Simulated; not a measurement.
**Si/Ge superlattices of n and n atomic layers along [001]: modes against thickness**

Aim: how do the zone-centre modes of Si/Ge superlattices of n and n atomic layers along [001] change with n?

Method: DFT LDA, scalar-relativistic, plane waves, PAW; PAW set soft_1.

The structure was built from a prototype and need not be the compound's stable phase.

### Step 1. The structure

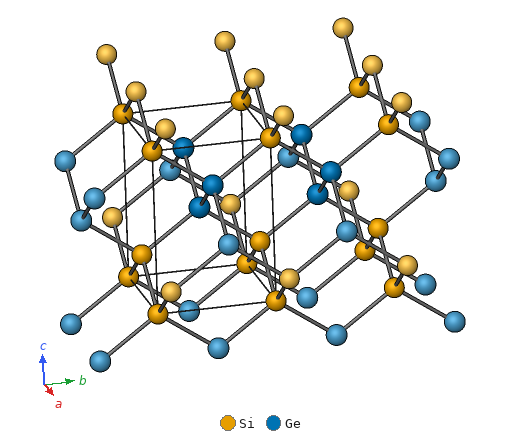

The cell as given, from a free direction (silicon orange, germanium blue). 1×2×1 cells are drawn. Some periodic images of atoms are drawn too.

### Step 2. First relaxation: n = 2

Cell and atoms are relaxed together, until forces and stress fall under their thresholds.

The cell for n = 2 and its atoms are relaxed.

input.yaml

```yaml
crystal:
  lattice:
    - [3.92091, 0.0, 0.0]
    - [0.0, 3.92091, 0.0]
    - [0.0, 0.0, 5.545]
  atoms:
    - { symbol: Si, position: [0.0, 0.0, 0.0] }
    - { symbol: Si, position: [0.5, 0.0, 0.25] }
    - { symbol: Ge, position: [0.5, 0.5, 0.5] }
    - { symbol: Ge, position: [0.0, 0.5, 0.75] }
kpoints:
  mp_grid: { grid: [8, 8, 6], shift: [0.5, 0.5, 0.5] }
hamiltonian:
  xc: lda
  pseudopotentials: { kind: paw, paw: { folder: soft_1 }, xc_functional: pbe }
scf:
  occupations: { method: gaussian, width: 0.02 }
output:
  forces: true
  stress: true
  eigenvalues: true
relax:
  adjacent_minimum: "off"
  f_tol: 0.004
  max_steps: 80
  cell: { stress_tol: 0.04 }
```

Run with:

```
$ dft run input.yaml --threads 4 --pin off --max-ram 16384MiB --backend cpu --events-out ev --progress --plain --runs-dir out
```

Numbers of over 12 decimals in the logs are rounded to 6 here.

Output:

```text
Engine: dft, aarch64-unknown-linux-gnu
Pseudopotentials: kind: paw
Pseudopotential: Si, paw, valence charge 4, recommended cutoff 420 eV (normal), soft_1/Si.paw
Pseudopotential: Ge, paw, valence charge 14, recommended cutoff 420 eV (normal), soft_1/Ge.paw
Functional definition: SPW92
  exchange = slater_x
  correlation = pw_c
Crystal: 4 atoms, lattice volume = 85.246 Å³
[...]
F+E_penalty+E_count = -9648.72503601 eV   max|allowed force component| = 8.710e-4 eV/Å   (the final SCF, on the basis selected at the relaxed cell)
  cell:  # Å, volume = 83.2442 Å³
    - [3.887337, 0, 0]
    - [0, 3.891757, 0]
    - [0, 0, 5.502447]
  atoms:
    - { symbol: Si, position: [0, 0, 0.00490334] }
    - { symbol: Si, position: [0.500000, 0, 0.245097] }
    - { symbol: Ge, position: [0.500000, 0.500000, 0.494495] }
    - { symbol: Ge, position: [0, 0.500000, 0.755505] }
[key lines of the parts left out:]
SCF converged after 5 iterations
Free energy (F): -9648.725036 eV
Fermi energy:    7.640033 eV
P = ⅓ Tr σ = 0.0056 GPa (0.056 kbar)
```

The job ended after 10 s (4 threads of Arm Neoverse V1, shared host; peak memory 0.41 GiB; 33 s of CPU time).

Relaxation path:

| step | energy less that of the first step (eV) | largest force component (eV/Å) | pressure (GPa) | volume (Å³) |
| --- | --- | --- | --- | --- |
| 1 | 0.0000 | 0.4725 | -1.84 | 85.25 |
| 2 | -0.0373 | 0.0349 | -0.43 | 83.68 |
| 3 | -0.0381 | 0.0193 | -0.06 | 83.31 |
| 4 | -0.0381 | 0.0008 | 0.01 | 83.24 |
| 5* | -0.0378 | 0.0009 | 0.01 | 83.24 |

Relaxation steps marked * repeat the geometry before them on a plane-wave basis chosen anew for their cell, so energy and pressure can jump there.

Forces are held to the 8 operations that the run works with; a distortion that breaks them can't arise in this run.

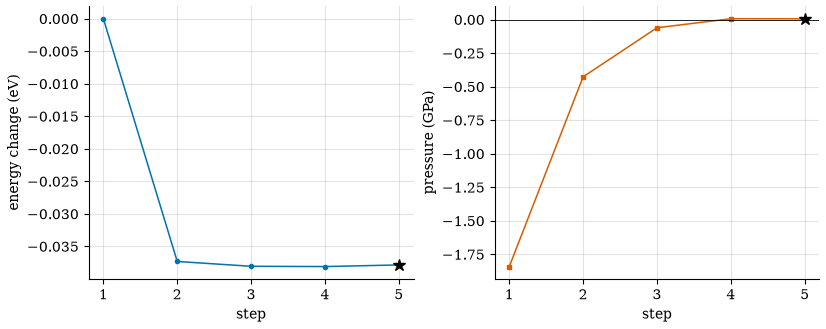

Energy and pressure along the relaxation. Stars mark steps on a basis chosen anew.

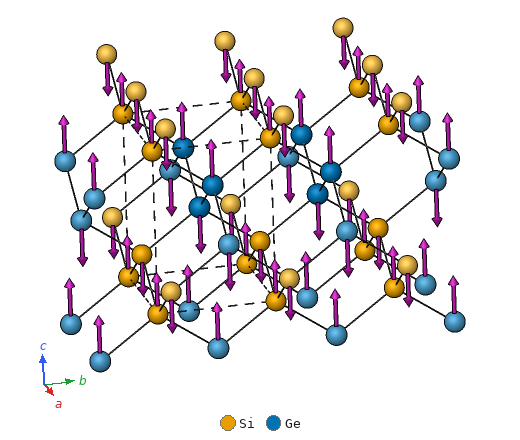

Displacements in the relaxation, exaggerated, measured against the changing cell; the longest in the cell stands for 0.03 Å. 1×2×1 cells are drawn. Some periodic images of atoms are drawn too.

| conventional cell, symmetrised | before | after | change |
| --- | --- | --- | --- |
| a (Å) | 3.921 | 3.887 | -0.9 % |
| b (Å) | 3.921 | 3.892 | -0.7 % |
| c (Å) | 5.545 | 5.502 | -0.8 % |
| volume (Å³/atom) | 21.31 | 20.81 | -2.3 % |

The atoms that moved most (Å, as changes of fractional coordinates times the final cell):

| atom | dx | dy | dz | length |
| --- | --- | --- | --- | --- |
| Ge4 | 0.000 | 0.000 | 0.030 | 0.030 |
| Ge3 | 0.000 | 0.000 | -0.030 | 0.030 |
| Si2 | 0.000 | 0.000 | -0.027 | 0.027 |
| Si1 | 0.000 | 0.000 | 0.027 | 0.027 |

The relaxed structure:

```xyz
4
Lattice="3.8873 0.0000 0.0000 0.0000 3.8918 0.0000 0.0000 0.0000 5.5024" Properties=species:S:1:pos:R:3 pbc="T T T"
Si    0.0000    0.0000    0.0270
Si    1.9437    0.0000    1.3486
Ge    1.9437    1.9459    2.7209
Ge    0.0000    1.9459    4.1571
```

This step gave:

| Property | Result |
| --- | --- |
| pressure | 0.005565 GPa |
| gap on the k-mesh | 0.5625 eV |
| volume per atom | 20.81 Å³ |

The relaxation ends at 20.81 Å³/atom.

### Step 3. A member of the series: n = 2

The relaxation for n = 2 is finished with tight tolerances.

input.yaml, the sections that differ from step 2:

```yaml
crystal:
  lattice:
    - [3.8873371006, 0.0, 0.0]
    - [0.0, 3.8917565624, 0.0]
    - [0.0, 0.0, 5.5024470076]
  atoms:
    - { symbol: Si, position: [0.0, 0.0, 0.0049033429] }
    - { symbol: Si, position: [0.5, 0.0, 0.2450966571] }
    - { symbol: Ge, position: [0.5, 0.5, 0.4944946898] }
    - { symbol: Ge, position: [0.0, 0.5, 0.7555053102] }
scf:
  occupations: { method: fixed }
relax:
  adjacent_minimum: "off"
  f_tol: 0.001
  max_steps: 60
  cell: { stress_tol: 0.01 }
# kpoints, hamiltonian, output: as in step 2
```

Output:

```text
[...]
Crystal: 4 atoms, lattice volume = 83.244 Å³
Basis set: ecut = 420 eV, 1659 PW (Γ)
Bands: 22, of which v1, the nominal top of the filled ones, is band 18 counted from 1 (17 counted from 0)
Symmetry: 8 space group operations
[...]
k-points: 48 of 384
[...]
--- Relaxed structure (3 steps of the walk, 3 accepted, 1 SCFs on fresh bases) ---
[...]
cell:  # Å, volume = 83.2495 Å³
    - [3.886884, 0, 0]
    - [0, 3.892284, 0]
    - [0, 0, 5.502694]
  atoms:
    - { symbol: Si, position: [0, 0, 0.00489127] }
    - { symbol: Si, position: [0.5, 0, 0.245109] }
    - { symbol: Ge, position: [0.5, 0.5, 0.494478] }
    - { symbol: Ge, position: [0, 0.5, 0.755522] }
[key lines of the parts left out:]
SCF converged after 6 iterations
Free energy (F): -9648.725038 eV
Fermi energy:    7.357962 eV
P = ⅓ Tr σ = 0.0002 GPa (0.002 kbar)
```

Run time: 7.1 s. Hardware: 4 threads; peak memory 0.41 GiB; 24 s of CPU time.

Little changed from the start: no atom moved by 0.005 Å and no cell edge by 0.1 %.

Numbers from this step:

| Item | Value |
| --- | --- |
| pressure | 1.50e-4 GPa |

The largest force component left is 0.38 meV/Å.

### Step 4. Modes of this member: n = 2

Phonons follow from the second derivative of the energy, found here by linear response.

The zone-centre modes follow for n = 2.

input.yaml, the sections that differ from step 3:

```yaml
crystal:
  lattice:
    - [3.8868836403, 0.0, 0.0]
    - [0.0, 3.8922837784, 0.0]
    - [0.0, 0.0, 5.5026937164]
  atoms:
    - { symbol: Si, position: [0.0, 0.0, 0.0048912735] }
    - { symbol: Si, position: [0.5, 0.0, 0.2451087265] }
    - { symbol: Ge, position: [0.5, 0.5, 0.4944778771] }
    - { symbol: Ge, position: [0.0, 0.5, 0.7555221229] }
output:
  eigenvalues: true
phonons:
  method: dfpt
# kpoints, hamiltonian, scf: as in step 3
# relax: removed
```

Output:

```text
zone centre: on kpoints.mp_grid the ground state, and the responses unless they are solved on pairs of k-points, stand on 48 of the mesh's 384 k-points, reduced under 4 symmetry operations, with k and −k counted as one. Each operation leaves every solved displacement unchanged or reverses it
[...]
Crystal: 4 atoms, lattice volume = 83.249 Å³
Basis set: ecut = 420 eV, 1659 PW (Γ), exchange–correlation on 60×54×80 points (8 copies of the dense FFT grid, shifted against one another)
Bands: 22, of which v1, the nominal top of the filled ones, is band 18 counted from 1 (17 counted from 0)
Symmetry: 8 space group operations
k-points: 48 of 384 (irreducible under 4 space group operations, time reversal used)
[...]
SCF iter   1: F=—  HF=-9649.131176 eV  |F-HF|=—  |Δ(HF+E_count)|=         —  Δρ=4.19e-2  dr2=1.38e0  ethr=3.10e-3  ⟨swp⟩=4.9  Hψ=4502  notcnv=0  defer=91
[...]
SCF iter   9: F=-9648.725039 eV  HF=-9648.725039 eV  |F-HF|=4.00e-11  |Δ(HF+E_count)|=   1.04e-9  Δρ=2.16e-7  dr2=3.52e-11  ethr=1.00e-12  ⟨swp⟩=9.7  Hψ=6817  notcnv=0
SCF 1 converged in 9 iterations: F = -9648.725039 eV  dr2 = 3.52e-11
[...]
DFPT response loops at Γ: preconditioner auto → Resta (q_TF=auto, 2.373 Å⁻¹)  ε∞=10.3 (no band partly filled); β = 1.00, the filter's whole step (`scf.mixing.beta` (0.50) is not read by the response loops at its default; to damp them type it under 1.00, their step now; it binds the ground state too); Broyden in place of MSR1
SCF converged after 9 iterations
Free energy (F): -9648.725039 eV
[...]
Internal energy: -9648.725039 eV  (E = F + TS)
E sigma→0 (E₀):  -9648.725039 eV
Fermi energy:    7.357961 eV
[...]
--- Band table (eV; the first three rows and the last of 48) ---
  k-point 0: bands = [... 14 lower, 4.3162, 6.4368, 7.0830, 7.3580, 8.3332, 8.6404, 9.7139, 9.9963]
  k-point 1: bands = [... 14 lower, 4.6318, 5.2134, 6.3491, 6.9912, 8.3097, 9.1704, 9.9571, 10.2074]
  k-point 2: bands = [... 14 lower, 4.8620, 5.1938, 5.5865, 6.0841, 8.5184, 9.2007, 10.2411, 10.9147]
  k-point 47: bands = [... 14 lower, 3.1251, 3.3163, 3.9769, 4.1647, 10.1065, 10.9950, 11.2688, 11.9530]
--- Phonons (Γ-DFPT): 6 representative perturbations + reference, on 48 of 384 k-points (Σ response iterations 19) ---
  k mesh reduced under 4 symmetry operations, with k and −k counted as one. Each operation leaves every solved displacement unchanged or reverses it
  ASR residual: 5.054e-5 → 0.000e0 eV/Å²; symmetrization residual: 4.211e-6 eV/Å²
  ASR residual per site (eV/Å²): 5.05e-5 5.05e-5 2.84e-5 2.84e-5
  Γ frequencies (cm⁻¹): 0.00 0.00 0.00 98.29 108.54 265.51 281.97 325.84 371.82 416.99 455.49 485.19
  non-analytic LO–TO correction: not included (Born effective charges unavailable; polar crystals: no LO–TO splitting at Γ)
```

Elapsed: 21 s, on 4 threads; peak memory 0.59 GiB; 66 s of CPU time.

The column dr2 measures how far the density is from self-consistency, as an energy; F and HF (Harris–Foulkes) agree once it is small.

Numbers from this step:

```yaml
sum_rule_residual_before_enforcement: 5.05e-5 eV/Å²
highest_mode_at_the_zone_centre_of_this_cell_no_lo_to_term: 485.2 cm⁻¹
lowest_mode_at_the_zone_centre_of_this_cell_translations_apart: 98.29 cm⁻¹
```

Without the LO-TO term. Patterns of degenerate modes are one choice out of their space. The modes at Γ (shares of kinetic energy by element, %):

| mode | frequency (cm⁻¹) | Si % | Ge % |
| --- | --- | --- | --- |
| 1 | 0.0 | 28 | 72 |
| 2 | 0.0 | 28 | 72 |
| 3 | 0.0 | 28 | 72 |
| 4 | 98.3 | 24 | 76 |
| 5 | 108.5 | 72 | 28 |
| 6 | 265.5 | 4 | 96 |
| 7 | 282.0 | 1 | 99 |
| 8 | 325.8 | 72 | 28 |
| 9 | 371.8 | 72 | 28 |
| 10 | 417.0 | 76 | 24 |
| 11 | 455.5 | 96 | 4 |
| 12 | 485.2 | 99 | 1 |

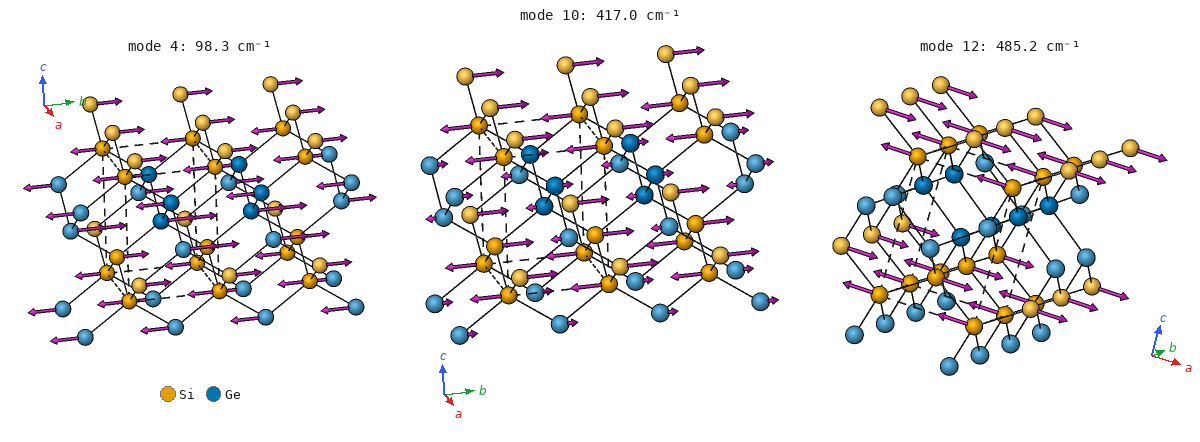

Displacement patterns of modes 4, 10 and 12 at Γ; arrows are exaggerated. 1×2×1 cells are drawn. Some periodic images of atoms are drawn too.

With the three translations set apart, the lowest mode of the cell is real, 98.3 cm⁻¹, and the highest lies at 485.2 cm⁻¹.

### Step 5. First relaxation: n = 6

The cell for n = 6 and its atoms are relaxed.

System of this step: SiGe. Symmetry: Pmma, No. 51, orthorhombic system. Conventional cell: a = 3.921 Å, b = 3.921 Å, c = 16.635 Å, α = 90.00°, β = 90.00°, γ = 90.00°. Nearest to Si lie 2 Ge at 2.40 Å and 2 Si at 2.40 Å. Si has 4 Si at 2.40 Å nearest. Nearest to Si lie 4 Si at 2.40 Å. Nearest to Ge lie 2 Si at 2.40 Å and 2 Ge at 2.40 Å. Nearest to Ge lie 4 Ge at 2.40 Å. Nearest to Ge lie 4 Ge at 2.40 Å. Farther neighbours are not listed.

input.yaml

```yaml
crystal:
  lattice:
    - [3.92091, 0.0, 0.0]
    - [0.0, 3.92091, 0.0]
    - [0.0, 0.0, 16.635]
  atoms:
    - { symbol: Si, position: [0.0, 0.0, 0.0] }
    - { symbol: Si, position: [0.5, 0.0, 0.083333] }
    - { symbol: Si, position: [0.5, 0.5, 0.166667] }
    - { symbol: Si, position: [0.0, 0.5, 0.25] }
    - { symbol: Si, position: [0.0, 0.0, 0.333333] }
    - { symbol: Si, position: [0.5, 0.0, 0.416667] }
    - { symbol: Ge, position: [0.5, 0.5, 0.5] }
    - { symbol: Ge, position: [0.0, 0.5, 0.583333] }
    - { symbol: Ge, position: [0.0, 0.0, 0.666667] }
    - { symbol: Ge, position: [0.5, 0.0, 0.75] }
    - { symbol: Ge, position: [0.5, 0.5, 0.833333] }
    - { symbol: Ge, position: [0.0, 0.5, 0.916667] }
kpoints:
  mp_grid: { grid: [8, 8, 2], shift: [0.5, 0.5, 0.5] }
hamiltonian:
  xc: lda
  pseudopotentials: { kind: paw, paw: { folder: soft_1 }, xc_functional: pbe }
scf:
  occupations: { method: gaussian, width: 0.02 }
output:
  forces: true
  stress: true
  eigenvalues: true
relax:
  adjacent_minimum: "off"
  f_tol: 0.004
  max_steps: 80
  cell: { stress_tol: 0.04 }
```

Output:

```text
[...]
- { symbol: Si, position: [0, 0.500000, 0.248580] }
    - { symbol: Si, position: [0, 0, 0.329069] }
    - { symbol: Si, position: [0.500000, 0, 0.409256] }
    - { symbol: Ge, position: [0.500000, 0.500000, 0.492308] }
    - { symbol: Ge, position: [0, 0.500000, 0.578902] }
    - { symbol: Ge, position: [0, 0, 0.665162] }
    - { symbol: Ge, position: [0.500000, 0, 0.751505] }
    - { symbol: Ge, position: [0.500000, 0.500000, 0.837765] }
    - { symbol: Ge, position: [0, 0.500000, 0.924358] }
[key lines of the parts left out:]
SCF converged after 6 iterations
Free energy (F): -28946.176958 eV
Fermi energy:    7.713743 eV
P = ⅓ Tr σ = -0.0079 GPa (-0.079 kbar)
```

Run time: 31 s. Hardware: 4 threads; peak memory 0.77 GiB.

The steps of the relaxation:

| step | energy less that of the first step (eV) | largest force component (eV/Å) | pressure (GPa) | volume (Å³) |
| --- | --- | --- | --- | --- |
| 1 | 0.0000 | 0.4822 | -1.66 | 255.74 |
| 2 | -0.1395 | 0.0765 | -0.29 | 251.33 |
| 3 | -0.1452 | 0.0145 | -0.16 | 250.85 |
| 4 | -0.1455 | 0.0021 | -0.01 | 250.41 |
| 5* | -0.1449 | 0.0021 | -0.01 | 250.41 |

Relaxation steps marked * repeat the geometry before them on a plane-wave basis chosen anew for their cell, so energy and pressure can jump there.

The run keeps the 8 symmetry operations that it works with, so distortions that break them were not tested.

| conventional cell, symmetrised | before | after | change |
| --- | --- | --- | --- |
| a (Å) | 3.921 | 3.890 | -0.8 % |
| b (Å) | 3.921 | 3.892 | -0.7 % |
| c (Å) | 16.635 | 16.540 | -0.6 % |
| volume (Å³/atom) | 21.31 | 20.87 | -2.1 % |

The atoms that moved most (Å, as changes of fractional coordinates times the final cell):

| atom | dx | dy | dz | length |
| --- | --- | --- | --- | --- |
| Ge7 | 0.000 | 0.000 | -0.127 | 0.127 |
| Ge12 | 0.000 | 0.000 | 0.127 | 0.127 |
| Si6 | 0.000 | 0.000 | -0.123 | 0.123 |
| Si1 | 0.000 | 0.000 | 0.123 | 0.123 |
| Ge11 | 0.000 | 0.000 | 0.073 | 0.073 |
| Ge8 | 0.000 | 0.000 | -0.073 | 0.073 |
| Si2 | 0.000 | 0.000 | 0.071 | 0.071 |
| Si5 | 0.000 | 0.000 | -0.071 | 0.071 |

This step gave:

```
pressure          : -0.007946 GPa
gap on the k-mesh : 0.6588 eV
volume per atom   : 20.87 Å³
```

The relaxation ends at 20.87 Å³/atom.

The cell shrank by 2.1 % in volume. First to last step the energy falls by 0.145 eV, across changes of basis; the largest move, 0.13 Å, is that of Ge7 and 1 other atom alike.

### Step 6. A member of the series: n = 6

The relaxation for n = 6 is finished with tight tolerances.

input.yaml

```yaml
crystal:
  lattice:
    - [3.8903253356, 0.0, 0.0]
    - [0.0, 3.8915082141, 0.0]
    - [0.0, 0.0, 16.5401766559]
  atoms:
    - { symbol: Si, position: [0.0, 0.0, 0.0074108119] }
    - { symbol: Si, position: [0.5, 0.0, 0.0875976943] }
    - { symbol: Si, position: [0.5, 0.5, 0.1680870985] }
    - { symbol: Si, position: [0.0, 0.5, 0.2485795681] }
    - { symbol: Si, position: [0.0, 0.0, 0.3290689723] }
    - { symbol: Si, position: [0.5, 0.0, 0.4092558548] }
    - { symbol: Ge, position: [0.5, 0.5, 0.4923084044] }
    - { symbol: Ge, position: [0.0, 0.5, 0.57890152] }
    - { symbol: Ge, position: [0.0, 0.0, 0.6651621577] }
    - { symbol: Ge, position: [0.5, 0.0, 0.7515045089] }
    - { symbol: Ge, position: [0.5, 0.5, 0.8377651467] }
    - { symbol: Ge, position: [0.0, 0.5, 0.9243582623] }
kpoints:
  mp_grid: { grid: [8, 8, 2], shift: [0.5, 0.5, 0.5] }
hamiltonian:
  xc: lda
  pseudopotentials: { kind: paw, paw: { folder: soft_1 }, xc_functional: pbe }
scf:
  occupations: { method: fixed }
output:
  forces: true
  stress: true
  eigenvalues: true
relax:
  adjacent_minimum: "off"
  f_tol: 0.001
  max_steps: 60
  cell: { stress_tol: 0.01 }
```

Output:

```text
[...]
Crystal: 12 atoms, lattice volume = 250.406 Å³
Basis set: ecut = 420 eV, 4935 PW (Γ)
Bands: 66, of which v1, the nominal top of the filled ones, is band 54 counted from 1 (53 counted from 0)
Symmetry: 8 space group operations
[...]
k-points: 16 of 128
[...]
- { symbol: Si, position: [0.5, 0.5, 0.168087] }
    - { symbol: Si, position: [0, 0.5, 0.248580] }
    - { symbol: Si, position: [0, 0, 0.329063] }
    - { symbol: Si, position: [0.5, 0, 0.409250] }
    - { symbol: Ge, position: [0.5, 0.5, 0.492303] }
    - { symbol: Ge, position: [0, 0.5, 0.578910] }
    - { symbol: Ge, position: [0, 0, 0.665154] }
    - { symbol: Ge, position: [0.5, 0, 0.751513] }
    - { symbol: Ge, position: [0.5, 0.5, 0.837756] }
    - { symbol: Ge, position: [0, 0.5, 0.924364] }
[key lines of the parts left out:]
SCF converged after 9 iterations
Free energy (F): -28946.176963 eV
Fermi energy:    7.385721 eV
P = ⅓ Tr σ = -0.0006 GPa (-0.006 kbar)
```

The job ended after 24 s (4 threads; peak memory 0.76 GiB; 90 s of CPU time).

[end of part 1 of 2]

[Logs are printed without paths, hosts, clocks, repeated set-up lines and the standing remarks that a program may print on its own settings, such as how far it seeks lower states.]

[Hosts, paths, dates, database ids (printed as entryN), source tags and the programs' standing remarks are cut or masked in the printed files.]
